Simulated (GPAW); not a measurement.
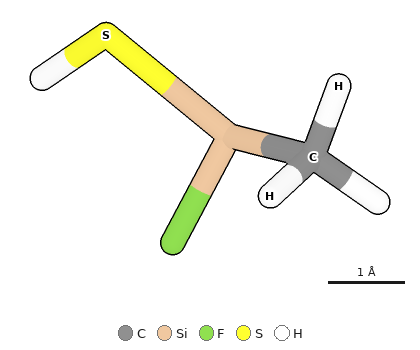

**Figure 1.** The structure as given in the input (stick view, seen at a tilt).

**Property calculation, with input and output: CH4FSSi**

- system: CH4FSSi, multiplicity 2
- method: PBE/real-space grid, UKS, scalar-relativistic datasets (GPAW 26.7.0)

The geometry comes from this level: GFN2-xTB.

### The input (sp.py)
```python
import numpy as np
from ase.io.zmatrix import parse_zmatrix
from ase.units import Debye
from gpaw import GPAW

# Set up the molecule
mol = parse_zmatrix("""
C
Si 1 1.892028
F 2 1.632394 1 105.99056
S 2 2.173424 3 103.10977 1 -117.03088
H 1 1.084298 2 111.01856 3 -165.70625
H 1 1.085005 5 108.31139 2 122.55524
H 1 1.088615 5 108.33836 6 117.10135
H 4 1.324443 2 94.47186 3 -34.27216
""")
mol.center(vacuum=4.5)
mol.set_initial_magnetic_moments([0.25, 0.25, 0.25, 0.25, 0.0, 0.0, 0.0, 0.0])

# Calculator
dft = GPAW(mode='fd',
           xc='PBE',
           symmetry='off',
           occupations={'name': 'fermi-dirac', 'width': 0.02, 'fixmagmom': True},
           maxiter=100,
           h=0.2,
           txt='-')
mol.calc = dft

energy = mol.get_potential_energy()
print(f'Energy: {energy:.5f} eV')
forces = mol.get_forces()
print('Forces (eV/Ang)')
for symbol, f in zip(mol.symbols, forces):
    print(f'{symbol:2} {f[0]:9.4f} {f[1]:9.4f} {f[2]:9.4f}')
dipole = mol.get_dipole_moment() / Debye
print(f'Dipole: {np.linalg.norm(dipole):.3f} D')
```

Run on 1 thread of Arm Neoverse V2, 24 GiB of memory available, shared host.

Run as:
```bash
OMP_NUM_THREADS=1 python sp.py
```

### Log
```
__  _  _
 | _ |_)|_||  |
 |__||  | ||/\| - 26.7.0

units:  Angstrom and eV
cores:  1
OpenMP: False

Versions:
  Python: 3.12.14
  ASE:    3.29.0
  Numpy:  2.5.5
  Scipy:  1.18.1
  Libxc:  7.0.0

        _gpaw.cpython-312-aarch64-linux-gnu.so

Input parameters:
  mode=FD(),
  h=0.2,
  maxiter=100,
  occupations=Occupations(name='fermi-dirac', width=0.02, fixmagmom=True),
  symmetry=Symmetry(point_group=False, time_reversal=False),
  xc=XC(name='PBE')

Diagonalizing LCAO Hamiltonian
Converting LCAO to fd mode
        .-------------------------------.
       /|                               |
      / |                               |
     /  |                               |
    /   |                               |
   /    |                               |
  /     |                               |
 *      |                               |
 |      |                               |
 |      |                H              |
 |      |       H     S                 |
 |      |              F                |
 |      |      HC    Si                 |
 |      |      H                        |
 |      |                               |
 |      .-------------------------------.
 |     /                               /
 |    /                               /
 |   /                               /
 |  /                               /
 | /                               /
 |/                               /
 *-------------------------------*

Atoms  # Å, Bohr magnetons
|   | symbol |        x |        y |        z |    initial magnetic moments |
|---|--------|----------|----------|----------|-----------------------------|
| 0 |      C | 4.895144 | 5.480820 | 5.468983 | ( 0.0000,  0.0000,  0.2500) |
| 1 |     Si | 6.787172 | 5.480820 | 5.468983 | ( 0.0000,  0.0000,  0.2500) |
| 2 |      F | 7.236862 | 7.050052 | 5.468983 | ( 0.0000,  0.0000,  0.2500) |
| 3 |      S | 7.576159 | 4.741909 | 7.354528 | ( 0.0000,  0.0000,  0.2500) |
| 4 |      H | 4.506238 | 4.500000 | 5.718877 | ( 0.0000,  0.0000,  0.0000) |
| 5 |      H | 4.500000 | 5.767473 | 4.500000 | ( 0.0000,  0.0000,  0.0000) |
| 6 |      H | 4.530705 | 6.192252 | 6.207990 | ( 0.0000,  0.0000,  0.0000) |
| 7 |      H | 8.651231 | 5.514951 | 7.326648 | ( 0.0000,  0.0000,  0.0000) |

Unit cell  # Å
| periodic |         x |         y |         z |   lengths |    angles |
|----------|-----------|-----------|-----------|-----------|-----------|
|       no | 13.151231 |  0.000000 |  0.000000 | 13.151231 | 90.000000 |
|       no |  0.000000 | 11.550052 |  0.000000 | 11.550052 | 90.000000 |
|       no |  0.000000 |  0.000000 | 11.854528 | 11.854528 | 90.000000 |

Number of symmetries: 1
Symmetry operations  # r_c * U_cc + t_c -> r_c
|   | kind |            matrix            |
|---|------|------------------------------|
| 0 |  E   |  1, 0, 0,  0, 1, 0,  0, 0, 1 |

BZ-sampling:
  Number of BZ points: 1
  Number of IBZ points: 1

  Monkhorst-Pack size: [1, 1, 1]
  Monkhorst-Pack shift: [0, 0, 0]

K-points  # in reciprocal-cell coordinates
|   |                                coordinates |     weight |
|---|--------------------------------------------|------------|
| 0 | (  0.00000000,   0.00000000,   0.00000000) | 1.00000000 |

Uniform wave function grid shape: (np.int64(63), np.int64(55), np.int64(59))
Spin-components: 2 (collinear spins)
Bands:           20
Projectors:      32
Spin-degeneracy: 1
Datatype:        float64

  Storage: CPU
  Wave functions: 65_419_200 bytes (65_419_200 per core)

Parallelization:
  kpt:    1
  domain: 1
  band:   1

Density:
  Valence electrons: 25.0
  Components: 2
  Grid points: [64 56 60]
  Charge: 0.0  # |e|

Potential:
  Grid points: [64 56 60]

species:
  C:
    name:    Carbon
    Z:       6.0
    valence: 4
    core:    2
    charge:  0.0  # [|e|]
    file:    C.PBE.gz
    compensation charges:
      type: gauss
      rc: 0.20  # [Å]
      lmax: 2
    cutoffs:
      filter: 1.14  # [Å]
      core: 1.14  # [Å]
    projectors
    | kind |    occ | energy [eV] | rcut [Å] |
    |------|--------|-------------|----------|
    |   2s |  2.000 |     -13.751 |    0.635 |
    |   2p |  2.000 |      -5.284 |    0.635 |
    |    s |        |      13.461 |    0.635 |
    |    p |        |      21.927 |    0.635 |
    |    d |        |       0.000 |    0.635 |

    Using partial waves for C as LCAO basis

  Si:
    name:    Silicon
    Z:       14.0
    valence: 4
    core:    10
    charge:  0.0  # [|e|]
    file:    Si.PBE.gz
    compensation charges:
      type: gauss
      rc: 0.33  # [Å]
      lmax: 2
    cutoffs:
      filter: 1.86  # [Å]
      core: 2.06  # [Å]
    projectors
    | kind |    occ | energy [eV] | rcut [Å] |
    |------|--------|-------------|----------|
    |   3s |  2.000 |     -10.812 |    1.058 |
    |   3p |  2.000 |      -4.081 |    1.058 |
    |    s |        |      16.399 |    1.058 |
    |    p |        |      23.130 |    1.058 |
    |    d |        |       0.000 |    1.058 |

    Using partial waves for Si as LCAO basis

  F:
    name:    Fluorine
    Z:       9.0
    valence: 7
    core:    2
    charge:  0.0  # [|e|]
    file:    F.PBE.gz
    compensation charges:
      type: gauss
      rc: 0.20  # [Å]
      lmax: 2
    cutoffs:
      filter: 1.14  # [Å]
      core: 0.74  # [Å]
    projectors
    | kind |    occ | energy [eV] | rcut [Å] |
    |------|--------|-------------|----------|
    |   2s |  2.000 |     -29.898 |    0.635 |
    |   2p |  5.000 |     -11.110 |    0.635 |
    |    s |        |      -2.687 |    0.635 |
    |    p |        |      16.102 |    0.635 |
    |    d |        |       0.000 |    0.635 |

    Using partial waves for F as LCAO basis

  S:
    name:    Sulfur
    Z:       16.0
    valence: 6
    core:    10
    charge:  0.0  # [|e|]
    file:    S.PBE.gz
    compensation charges:
      type: gauss
      rc: 0.24  # [Å]
      lmax: 2
    cutoffs:
      filter: 1.77  # [Å]
      core: 1.66  # [Å]
    projectors
    | kind |    occ | energy [eV] | rcut [Å] |
    |------|--------|-------------|----------|
    |   3s |  2.000 |     -17.254 |    0.974 |
    |   3p |  4.000 |      -7.008 |    0.979 |
    |    s |        |       9.957 |    0.974 |
    |    p |        |      20.203 |    0.979 |
    |    d |        |       0.000 |    0.900 |

    Using partial waves for S as LCAO basis

  H:
    name:    Hydrogen
    Z:       1.0
    valence: 1
    core:    0
    charge:  0.0  # [|e|]
    file:    H.PBE.gz
    compensation charges:
      type: gauss
      rc: 0.15  # [Å]
      lmax: 2
    cutoffs:
      filter: 0.85  # [Å]
      core: 0.53  # [Å]
    projectors
    | kind |    occ | energy [eV] | rcut [Å] |
    |------|--------|-------------|----------|
    |   1s |  1.000 |      -6.494 |    0.476 |
    |    s |        |      20.717 |    0.476 |
    |    p |        |       0.000 |    0.476 |

    Using partial waves for H as LCAO basis

Reference energy: -22535.633697  # eV

eigensolver:
  PPCG
  Converge bands: occupied
  niter=2

density mixing:
  MSR1-Mixer
  Pratt-step length: 0.05
  Maximum mixing coefficient: 0.75
  Old densities: 10
  SVD Regularization: 0.005
  Good broyden scale: 1.0
  Trust region scale: 1.0
  Backstep threshold: 4.0
  History deletion threshold: 6.0
  Fourier metric: weight=20.0, sigma=0.015

occupation numbers:
  Fixed magnetic moment: 1.000
  Fermi-Dirac:
    width: 0.0200  # eV

FastPoissonSolver using
    Stencil: 6*3+1=19 point O(h^6) finite-difference Laplacian
    FFT axes: []
    FST axes: [np.int64(1), np.int64(2), np.int64(0)]

xc functional:
  name: PBE with 2 nearest neighbor stencil
interpolation: tri-quintic # 5. degree polynomial

Initialization done in: 1.765 s

convergence criteria:
- Maximum [total energy] change in last 3 cyles: 0.0005 eV / valence electron
- Maximum integral of absolute [dens]ity change: 0.0001 electrons / valence electron
- Maximum integral of absolute [eigenst]ate change: 4e-08 eV^2 / valence electron
maximum number of iterations: 100

SCF iterations
|iter     |     time |      energy | eigst |  dens |  magmom |
|---------|----------|-------------|-------|-------|---------|
|iter:   1| 00:00:03 |  -41.285489 | +1.03 |       |  +0.9968|
|iter:   2| 00:00:05 |  -40.632181 | -0.11 | -0.63 |  +0.9970|
|iter:   3| 00:00:07 |  -37.978652 | +0.30 | -0.66 |  +0.9989|
|iter:   4| 00:00:10 |  -37.969820 | -0.49 | -1.18 |  +0.9995|
|iter:   5| 00:00:12 |  -37.980908c| -1.37 | -1.51 |  +0.9999|
|iter:   6| 00:00:14 |  -37.982975 | -1.96 | -2.02 |  +1.0000|
|iter:   7| 00:00:16 |  -37.983866c| -2.80 | -2.37 |  +1.0000|
|iter:   8| 00:00:18 |  -37.984148c| -3.29 | -2.72 |  +1.0000|
|iter:   9| 00:00:20 |  -37.984165c| -4.17 | -3.28 |  +1.0000|
|iter:  10| 00:00:23 |  -37.984174c| -4.62 | -3.51 |  +1.0000|
|iter:  11| 00:00:25 |  -37.984175c| -5.31 | -3.98 |  +1.0000|
|iter:  12| 00:00:27 |  -37.984175c| -5.96 | -4.44c|  +1.0000|
|iter:  13| 00:00:29 |  -37.984175c| -6.53 | -4.73c|  +1.0000|
|iter:  14| 00:00:31 |  -37.984175c| -7.24 | -5.13c|  +1.0000|
|iter:  15| 00:00:33 |  -37.984175c| -7.60c| -5.49c|  +1.0000|

Converged in 15 steps
SCF loop duration: 31.211 s (2.081 s/step)
Energy contributions relative to reference atoms: (reference = -22535.633697)

Energy contributions:
  Kinetic:          41.864748
  Coulomb:         -45.149049
  Zero:              0.650383
  External:          0.000000
  Xc:              -35.350257
  Entropy:          -0.000000
  Spinorbit:         0.000000
  ----------------------------
  Free energy:     -37.984175
  Extrapolated:    -37.984175

dipole moment: (-0.228879, -0.103988, -0.088767)  # |e|*Ang

Total magnetic moment: (0.000000, 0.000000, 1.000000)

Local magnetic moments
|        x |        y |         z |
|----------|----------|-----------|
| 0.000000 | 0.000000 |  0.038336 |  # C    0
| 0.000000 | 0.000000 |  0.256082 |  # Si   1
| 0.000000 | 0.000000 |  0.038905 |  # F    2
| 0.000000 | 0.000000 |  0.082058 |  # S    3
| 0.000000 | 0.000000 | -0.000765 |  # H    4
| 0.000000 | 0.000000 | -0.000415 |  # H    5
| 0.000000 | 0.000000 |  0.005948 |  # H    6
| 0.000000 | 0.000000 | -0.000534 |  # H    7

Fermi levels: -2.811, -5.963
Eigenvalues  # (at kpt = [0.000, 0.000, 0.000])
| band index |      eig [eV] | occ [0-1] |      eig [eV] | occ [0-1] |
|------------|---------------|-----------|---------------|-----------|
|          0 |       -29.428 |     1.000 |       -29.342 |     1.000 |
|        ... |               |           |               |           |
|          5 |       -10.715 |     1.000 |       -10.605 |     1.000 |
|          6 |       -10.579 |     1.000 |       -10.475 |     1.000 |
|          7 |       -10.134 |     1.000 |       -10.052 |     1.000 |
|          8 |        -9.980 |     1.000 |        -9.906 |     1.000 |
|          9 |        -9.435 |     1.000 |        -9.231 |     1.000 |
|         10 |        -8.087 |     1.000 |        -7.900 |     1.000 |
|         11 |        -6.824 |     1.000 |        -6.634 |     1.000 |
|         12 |        -5.044 |     1.000 |        -3.515 |     0.000 |
|         13 |        -1.108 |     0.000 |        -0.922 |     0.000 |
|         14 |        -0.618 |     0.000 |        -0.335 |     0.000 |
|         15 |        -0.390 |     0.000 |        -0.107 |     0.000 |
|         16 |        -0.088 |     0.000 |         0.054 |     0.000 |
|         17 |         0.553 |     0.000 |         0.722 |     0.000 |
|         18 |         0.612 |     0.000 |         0.800 |     0.000 |
|         19 |         0.781 |     0.000 |         1.049 |     0.000 |

Gap: 2.407 eV
Transition (v -> c):
  (s=1, k=0, n=12, [0.00, 0.00, 0.00]) -> (s=0, k=0, n=13, [0.00, 0.00, 0.00])
No difference between direct/indirect transitions
vacuum-level: 0.000  # V
Energy: -37.98418 eV

Forces  # eV/Ang
|        x |        y |        z |
|----------|----------|----------|
|  0.35989 | -0.10943 |  0.09997 |  # C    0
| -0.09903 |  0.04772 |  0.24579 |  # Si   1
|  0.42906 |  0.56729 | -0.56237 |  # F    2
| -0.78568 | -0.71549 |  0.13409 |  # S    3
| -0.15330 | -0.47465 |  0.08071 |  # H    4
| -0.06760 |  0.08610 | -0.44176 |  # H    5
| -0.00802 |  0.27190 |  0.29721 |  # H    6
|  0.62445 |  0.45883 | -0.15309 |  # H    7

Force computation time: 0.096  # s
Forces (eV/Ang)
C     0.3599   -0.1094    0.1000
Si   -0.0990    0.0477    0.2458
F     0.4291    0.5673   -0.5624
S    -0.7857   -0.7155    0.1341
H    -0.1533   -0.4747    0.0807
H    -0.0676    0.0861   -0.4418
H    -0.0080    0.2719    0.2972
H     0.6244    0.4588   -0.1531
Dipole: 1.281 D
```

### Results in brief

```tsv
quantity	value
outcome	converged
energy relative to the program's reference atoms	−37.9842 eV
largest force	1.071 eV/Å
dipole moment	1.28 D
wall time	34 s
peak memory	0.79 GiB
```
